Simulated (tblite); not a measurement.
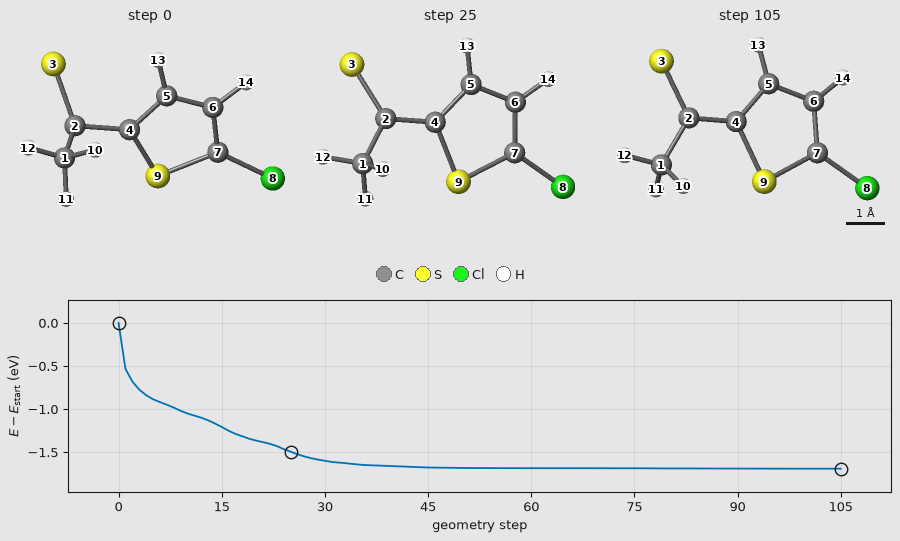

Frames of a relaxation of C6H5ClS2 (charge −1, multiplicity 2), marked on the history of the run. The picture is a ball-and-stick view, seen at a tilt.

Theory: GFN2-xTB geometry optimisation, gas phase in tblite 0.8.0. 

Question: What happens along the run?

Answer: Over 105 geometry steps the energy falls by 1.689 eV. The largest moves after the best rigid fit, 1.02 Å, are those of S9 and H10. Largest moves by element: H 1.02 Å, S 1.02 Å, C 0.77 Å, Cl 0.54 Å. Some distances before and after: C4–S9 1.648 → 1.779 Å, C2–C4 1.502 → 1.385 Å, C5–C6 1.338 → 1.388 Å, C2–S3 1.740 → 1.693 Å. Among the angles between lasting bonds that change: C6–C7–S9 102.7° → 112.7°, C1–C2–C4 110.1° → 119.5°, C4–S9–C7 99.2° → 90.4°. From step 0 to 25: S9 moves most (0.66 Å), energy −1.491 eV. From step 25 to 105: S3 moves most (0.60 Å), energy −0.198 eV.

Cost: the GFN2-xTB geometry optimisation behind this (14 atoms in its input) took 0.97 s (wall time) on one thread of Arm Neoverse V1, with a peak memory of 0.18 GiB. The host was shared with other jobs, which can slow a run.
